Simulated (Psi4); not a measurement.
ZnHOF: energy and gradient calculation

ZnHOF, SMILES [OH][Zn][F], computed with M06-L/def2-TZVP, RKS (Psi4 1.11).

The geometry comes from this level: PBE0-D4/def2-TZVP.

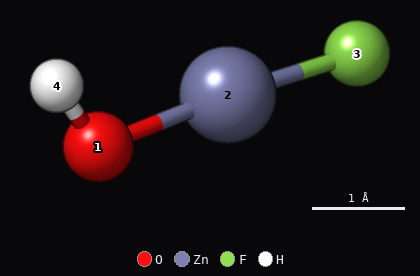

Figure 1. The structure (ball-and-stick view, seen at a tilt; atoms are numbered from 1 in the order of the input). Sticks mark near contacts. Bond lengths as drawn: F–Zn 1.74 Å, H–O 0.96 Å and O–Zn 1.76 Å.

Input file (calc.in)
```
memory 1600 MB

molecule geom {
  0 1
  O     -1.142400     0.290900    -0.276000
  Zn     0.408800    -0.296000     0.310600
  F      1.882200    -0.937700     0.974300
  H     -1.093100     0.882500    -1.029300
  units angstrom
  symmetry c1
  no_reorient
  no_com
}

set {
  reference rks
  puream true
  e_convergence 1e-09
  d_convergence 1e-08
  scf_type pk
  dft_radial_points 99
  dft_spherical_points 590
}

e_tot, wfn = gradient('m06-l/def2-TZVP', return_wfn=True)
oeprop(wfn, 'MAYER_INDICES', 'DIPOLE', 'QUADRUPOLE', title='M06-L')
print_variables()
```

Hardware: 1 thread of Intel Xeon @ 2.50GHz (Skylake/Cascade Lake), 16 GiB of memory available, shared host.

Run as:
```bash
psi4 calc.in calc.out -n 1
```

The program's output
```
Psi4 1.11 release

gradient() will perform analytic gradient computation.

   => Loading Basis Set <=

    Name: DEF2-TZVP
    Role: ORBITAL
    Keyword: BASIS

         ---------------------------------------------------------
                                   SCF
                              RKS Reference
                        1 Threads,   1525 MiB Core
         ---------------------------------------------------------

  ==> Geometry <==

    Molecular point group: c1
    Full point group: C1

    Geometry (in Angstrom), charge = 0, multiplicity = 1:

       Center              X                  Y                   Z               Mass
    ------------   -----------------  -----------------  -----------------  -----------------
         O           -1.142400000000     0.290900000000    -0.276000000000    15.994914619570
         ZN           0.408800000000    -0.296000000000     0.310600000000    63.929142010000
         F            1.882200000000    -0.937700000000     0.974300000000    18.998403162730
         H           -1.093100000000     0.882500000000    -1.029300000000     1.007825032230

  Running in c1 symmetry.

  Rotational constants: A =      5.92266  B =      0.11378  C =      0.11164 [cm^-1]
  Rotational constants: A = 177556.97616  B =   3411.08744  C =   3346.95697 [MHz]
  Nuclear repulsion =  177.670500911699264

  Charge       = 0
  Multiplicity = 1
  Electrons    = 48
  Nalpha       = 24
  Nbeta        = 24

  ==> Algorithm <==

  SCF Algorithm Type is PK.
  DIIS enabled.
  MOM disabled.
  Fractional occupation disabled.
  Guess Type is SAD.
  Energy threshold   = 1.00e-09
  Density threshold  = 1.00e-08
  Integral threshold = 1.00e-12

  ==> Primary Basis <==

  Basis Set: DEF2-TZVP
    Blend: DEF2-TZVP
    Number of shells: 42
    Number of basis functions: 116
    Number of Cartesian functions: 133
    Spherical Harmonics?: true
    Max angular momentum: 3

  ==> DFT Potential <==

   => LibXC <=

    Version 7.1.2

   => Composite Functional: M06-L <=

    M06-L Meta-GGA XC Functional

    Deriv               =              1
    GGA                 =           TRUE
    Meta                =           TRUE

    Exchange Hybrid     =          FALSE
    MP2 Hybrid          =          FALSE

   => Exchange Functionals <=

    1.0000   XC_MGGA_X_M06_L

   => Correlation Functionals <=

    1.0000   XC_MGGA_C_M06_L

   => LibXC Density Thresholds  <==

    XC_MGGA_C_M06_L:  1.00E-12
    XC_MGGA_X_M06_L:  1.00E-15

   => Molecular Quadrature <=

    Radial Scheme          =       TREUTLER
    Pruning Scheme         =           NONE
    Nuclear Scheme         =       TREUTLER

    Blocking Scheme        =         OCTREE
    BS radius alpha        =              1
    Pruning alpha          =              1
    Radial Points          =             99
    Spherical Points       =            590
    Total Points           =         224962
    Total Blocks           =           1675
    Max Points             =            256
    Max Functions          =            113
    Weights Tolerance      =       1.00E-15

  ==> Integral Setup <==

  Using in-core PK algorithm.
   Calculation information:
      Number of atoms:                   4
      Number of AO shells:              42
      Number of primitives:             83
      Number of atomic orbitals:       133
      Number of basis functions:       116

      Integral cutoff                 1.00e-12
      Number of threads:                 1

  Performing in-core PK
  Using 46056582 doubles for integral storage.
  We computed 335739 shell quartets total.
  Whereas there are 408156 unique shell quartets.

  ==> DiskJK: Disk-Based J/K Matrices <==

    J tasked:                  Yes
    K tasked:                   No
    wK tasked:                  No
    Memory [MiB]:             1029
    Schwarz Cutoff:          1E-12

  Cached 8.4% of DFT collocation blocks in 0.097 [GiB].

  Minimum eigenvalue in the overlap matrix is 4.4088505587E-03.
  Reciprocal condition number of the overlap matrix is 8.5297539408E-04.
    Using symmetric orthogonalization.

  ==> Pre-Iterations <==

  SCF Guess: Superposition of Atomic Densities via on-the-fly atomic UHF (no occupation information).

   -------------------------
    Irrep   Nso     Nmo
   -------------------------
     A        116     116
   -------------------------
    Total     116     116
   -------------------------

  ==> Iterations <==

                        Total Energy        Delta E     RMS |[F,P]|

   @RKS iter SAD: -1952.12034022456692   -1.95212e+03   0.00000e+00
   @RKS iter   1: -1952.47808289608065   -3.57743e-01   3.62057e-02 ADIIS/DIIS
   @RKS iter   2: -1907.39577048455840    4.50823e+01   8.08753e-02 ADIIS/DIIS
   @RKS iter   3: -1954.02793717691907   -4.66322e+01   2.20333e-02 ADIIS/DIIS
   @RKS iter   4: -1954.79188352977667   -7.63946e-01   7.79558e-03 ADIIS/DIIS
   @RKS iter   5: -1955.08657997992486   -2.94696e-01   2.02094e-03 ADIIS/DIIS
   @RKS iter   6: -1955.10020431292219   -1.36243e-02   8.65554e-04 ADIIS/DIIS
   @RKS iter   7: -1955.10252343576644   -2.31912e-03   4.64492e-04 ADIIS/DIIS
   @RKS iter   8: -1955.10345673291044   -9.33297e-04   1.01275e-04 ADIIS/DIIS
   @RKS iter   9: -1955.10349615428959   -3.94214e-05   9.35302e-06 DIIS
   @RKS iter  10: -1955.10349673280325   -5.78514e-07   2.54078e-06 DIIS
   @RKS iter  11: -1955.10349675765269   -2.48494e-08   7.43259e-07 DIIS
   @RKS iter  12: -1955.10349675973839   -2.08570e-09   1.14716e-07 DIIS
   @RKS iter  13: -1955.10349675980115   -6.27551e-11   3.71717e-08 DIIS
   @RKS iter  14: -1955.10349675980592   -4.77485e-12   3.61380e-09 DIIS
  Energy and wave function converged.

  ==> Post-Iterations <==

   Electrons on quadrature grid:
      Ntotal   =   47.9999999583 ; deviation = -4.171e-08

    Orbital Energies [Eh]
    ---------------------

    Doubly Occupied:

       1A   -346.672190     2A    -42.147257     3A    -37.033913
       4A    -37.033283     5A    -37.028675     6A    -24.443182
       7A    -18.963372     8A     -4.865016     9A     -3.214626
      10A     -3.213162    11A     -3.205999    12A     -1.092827
      13A     -0.950331    14A     -0.505045    15A     -0.474152
      16A     -0.470478    17A     -0.465925    18A     -0.465925
      19A     -0.412199    20A     -0.356636    21A     -0.324185
      22A     -0.323100    23A     -0.301700    24A     -0.268288

    Virtual:

      25A     -0.070619    26A     -0.004019    27A      0.002755
      28A      0.054011    29A      0.119237    30A      0.139286
      31A      0.158479    32A      0.163149    33A      0.244272
      34A      0.244988    35A      0.318624    36A      0.329086
      37A      0.372692    38A      0.412187    39A      0.456196
      40A      0.533046    41A      0.537921    42A      0.617860
      43A      0.682769    44A      0.708774    45A      0.720436
      46A      0.729991    47A      1.009999    48A      1.133262
      49A      1.135210    50A      1.148156    51A      1.153200
      52A      1.286554    53A      1.386350    54A      1.447361
      55A      1.625667    56A      1.653910    57A      1.720034
      58A      2.010619    59A      2.010623    60A      2.032709
      61A      2.112683    62A      2.123108    63A      2.204219
      64A      2.259549    65A      2.277169    66A      2.359954
      67A      2.401843    68A      2.706205    69A      2.731843
      70A      2.764609    71A      2.886374    72A      3.201832
      73A      3.378899    74A      3.382735    75A      3.522428
      76A      3.851913    77A      4.070198    78A      4.249734
      79A      4.769736    80A      4.774552    81A      4.852567
      82A      4.880946    83A      5.245995    84A      5.255176
      85A      5.301460    86A      5.334212    87A      5.422853
      88A      5.529026    89A      5.563786    90A      6.294378
      91A      6.361858    92A      6.409896    93A      6.424891
      94A      6.442370    95A      6.466112    96A      6.466129
      97A      6.468666    98A      6.484411    99A      6.605261
     100A      6.606759   101A      7.015337   102A      7.055600
     103A      7.055944   104A      7.072329   105A      7.072329
     106A      7.087199   107A      7.087754   108A      7.132510
     109A      7.157707   110A      8.440232   111A      8.440842
     112A      8.548941   113A      8.552993   114A      8.959239
     115A     43.480646   116A     57.057965

    Final Occupation by Irrep:
              A
    DOCC [    24 ]
    NA   [    24 ]
    NB   [    24 ]

  @RKS Final Energy: -1955.10349675980592

   => Energetics <=

    Nuclear Repulsion Energy =            177.6705009116992642
    One-Electron Energy =               -3081.0760633975469318
    Two-Electron Energy =                1038.9096076678556528
    DFT Exchange-Correlation Energy =     -90.6075419418142189
    Empirical Dispersion Energy =           0.0000000000000000
    VV10 Nonlocal Energy =                  0.0000000000000000
    Total Energy =                      -1955.1034967598059211

Computation Completed

Properties will be evaluated at   0.000000,   0.000000,   0.000000 [a0]

Properties computed using the SCF density matrix

 Multipole Moments:

 ------------------------------------------------------------------------------------
     Multipole            Electronic (a.u.)      Nuclear  (a.u.)        Total (a.u.)
 ------------------------------------------------------------------------------------

 L = 1.  Multiply by 2.5417464519 to convert [e a0] to [Debye]
 Dipole X            :        -36.0713692           35.8509392           -0.2204300
 Dipole Y            :         27.1418139          -26.6632797            0.4785341
 Dipole Z            :        -28.6444551           28.0612991           -0.5831559
 Magnitude           :                                                    0.7859104

 ------------------------------------------------------------------------------------

	total time  =         35 seconds =       0.58 minutes

         ------------------------------------------------------------
                                   SCF GRAD
         ------------------------------------------------------------

  ==> Geometry <==

    Molecular point group: c1
    Full point group: C1

    Geometry (in Angstrom), charge = 0, multiplicity = 1:

       Center              X                  Y                   Z               Mass
    ------------   -----------------  -----------------  -----------------  -----------------
         O           -1.142400000000     0.290900000000    -0.276000000000    15.994914619570
         ZN           0.408800000000    -0.296000000000     0.310600000000    63.929142010000
         F            1.882200000000    -0.937700000000     0.974300000000    18.998403162730
         H           -1.093100000000     0.882500000000    -1.029300000000     1.007825032230

  Nuclear repulsion =  177.670500911699264

  ==> Basis Set <==

  Basis Set: DEF2-TZVP
    Blend: DEF2-TZVP
    Number of shells: 42
    Number of basis functions: 116
    Number of Cartesian functions: 133
    Spherical Harmonics?: true
    Max angular momentum: 3

  ==> DirectJKGrad: Integral-Direct SCF Gradients <==

    Gradient:                    1
    J tasked:                  Yes
    K tasked:                   No
    wK tasked:                  No
    Integrals threads:           1
    Schwarz Cutoff:          1E-12

  ==> DFT Potential <==

   => LibXC <=

    Version 7.1.2

   => Composite Functional: M06-L <=

    M06-L Meta-GGA XC Functional

    Deriv               =              1
    GGA                 =           TRUE
    Meta                =           TRUE

    Exchange Hybrid     =          FALSE
    MP2 Hybrid          =          FALSE

   => Exchange Functionals <=

    1.0000   XC_MGGA_X_M06_L

   => Correlation Functionals <=

    1.0000   XC_MGGA_C_M06_L

   => LibXC Density Thresholds  <==

    XC_MGGA_C_M06_L:  1.00E-12
    XC_MGGA_X_M06_L:  1.00E-15

   => Molecular Quadrature <=

    Radial Scheme          =       TREUTLER
    Pruning Scheme         =           NONE
    Nuclear Scheme         =       TREUTLER

    Blocking Scheme        =         OCTREE
    BS radius alpha        =              1
    Pruning alpha          =              1
    Radial Points          =             99
    Spherical Points       =            590
    Total Points           =         224962
    Total Blocks           =           1675
    Max Points             =            256
    Max Functions          =            113
    Weights Tolerance      =       1.00E-15

  -Total Gradient:
     Atom            X                  Y                   Z
    ------   -----------------  -----------------  -----------------
       1        0.003296083944     0.000650816073    -0.001154638849
       2       -0.001428059861    -0.000558876926     0.000851192683
       3       -0.000309796521     0.000387940337    -0.000460030157
       4       -0.001548522604    -0.000503491908     0.000792357599

	total time  =         21 seconds =       0.35 minutes

Properties will be evaluated at   0.000000,   0.000000,   0.000000 [a0]

Properties computed using the M06-L density matrix

 Multipole Moments:

 ------------------------------------------------------------------------------------
     Multipole            Electronic (a.u.)      Nuclear  (a.u.)        Total (a.u.)
 ------------------------------------------------------------------------------------

 L = 1.  Multiply by 2.5417464519 to convert [e a0] to [Debye]
 Dipole X            :        -36.0713692           35.8509392           -0.2204300
 Dipole Y            :         27.1418139          -26.6632797            0.4785341
 Dipole Z            :        -28.6444551           28.0612991           -0.5831559
 Magnitude           :                                                    0.7859104

 L = 2.  Multiply by 1.3450342976 to convert [e a0^2] to [Debye ang]
 Quadrupole XX       :       -197.4624730          173.3148624          -24.1476106
 Quadrupole XY       :         84.7742266          -82.6267570            2.1474697
 Quadrupole XZ       :        -87.5801356           85.5669721           -2.0131635
 Quadrupole YY       :        -60.1711588           42.8449228          -17.3262359
 Quadrupole YZ       :         44.6211985          -44.7497363           -0.1285378
 Quadrupole ZZ       :        -63.6548136           46.8037387          -16.8510749
 Traceless XX        :        -90.3663245           85.6603544           -4.7059701
 Traceless YY        :         46.9249897          -44.8095851            2.1154045
 Traceless ZZ        :         43.4413349          -40.8507692            2.5905656

 ------------------------------------------------------------------------------------

  Mayer Bond Indices:

  Irrep: 1 Size: 4 x 4

                 1                   2                   3                   4

    1     0.00000000000000     1.03185572867685     0.03162407111458     0.88724385983793
    2     1.03185572867685     0.00000000000000     0.84829421664771     0.01836570129069
    3     0.03162407111458     0.84829421664771     0.00000000000000    -0.00023814715597
    4     0.88724385983793     0.01836570129069    -0.00023814715597     0.00000000000000

  Atomic Valences:

 #  #
 Irrep: 1
      1:    1.950723659629359
      2:    1.898515646615246
      3:    0.879680140606316
      4:    0.905371413972643

  Variable Map:
  ----------------------------------------------------------------------------
  "CURRENT ENERGY"              =>   -1955.103496759806
  "CURRENT REFERENCE ENERGY"    =>   -1955.103496759806
  "DD SOLVATION ENERGY"         =>       0.000000000000
  "DFT FUNCTIONAL TOTAL ENERGY" =>   -1955.103496759806
  "DFT TOTAL ENERGY"            =>   -1955.103496759806
  "DFT VV10 ENERGY"             =>       0.000000000000
  "DFT XC ENERGY"               =>     -90.607541941814
  "GRID ELECTRONS ALPHA"        =>      23.999999979147
  "GRID ELECTRONS BETA"         =>      23.999999979147
  "GRID ELECTRONS TOTAL"        =>      47.999999958295
  "NUCLEAR REPULSION ENERGY"    =>     177.670500911699
  "ONE-ELECTRON ENERGY"         =>   -3081.076063397547
  "PCM POLARIZATION ENERGY"     =>       0.000000000000
  "PE ENERGY"                   =>       0.000000000000
  "SCF ITERATION ENERGY"        =>   -1955.103496759806
  "SCF ITERATIONS"              =>      14.000000000000
  "SCF TOTAL ENERGY"            =>   -1955.103496759806
  "TWO-ELECTRON ENERGY"         =>    1038.909607667856
  "XC GRID RADIAL POINTS"       =>      99.000000000000
  "XC GRID SPHERICAL POINTS"    =>     590.000000000000
  "XC GRID TOTAL POINTS"        =>  224962.000000000000

  Array Variable Map:
  ----------------------------------------------------------------------------
  "CURRENT DIPOLE"              =>      -0.220430042360 ... -0.583155946512 1 by 3
  "CURRENT GRADIENT"            =>       0.003296083944 ... 0.000792357599 4 by 3
  "DFT TOTAL GRADIENT"          =>       0.003296083944 ... 0.000792357599 4 by 3
  "M06-L DIPOLE"                =>      -0.220430042360 ... -0.583155946512 1 by 3
  "M06-L QUADRUPOLE"            =>     -24.147610620734 ... -16.851074858234 1 by 6
  "SCF DIPOLE"                  =>      -0.220430042360 ... -0.583155946512 1 by 3
  "SCF TOTAL ENERGIES"          =>   -1952.120340224567 ... -1955.103496759806 1 by 15
  "SCF TOTAL GRADIENT"          =>       0.003296083944 ... 0.000792357599 4 by 3

    Psi4 run time: 0:00:56.19
```

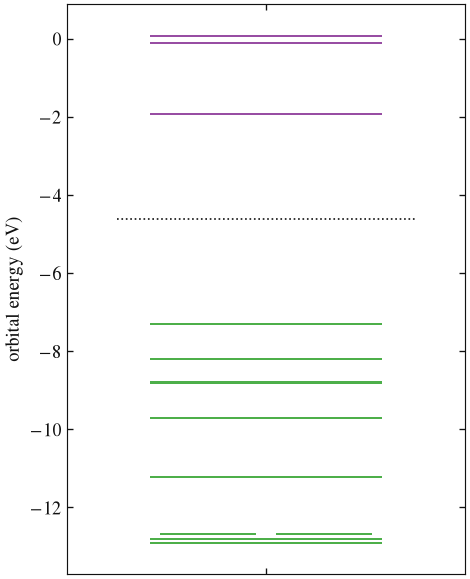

Figure 2. Orbital energies near the frontier; the dotted line parts filled from empty levels, and levels within 0.02 eV of each other stand side by side. Highest filled −7.30 eV, lowest empty −1.92 eV, 5.38 eV apart.

Results in brief

| quantity | value |
| --- | --- |
| outcome | converged |
| total energy | −1955.103497 hartree |
| basis functions | 116 |
| largest force | 0.183 eV/Å |
| HOMO | −7.30 eV |
| LUMO | −1.92 eV |
| dipole moment | 2.00 D |
| wall time | 58 s |
| peak memory | 0.7 GiB |
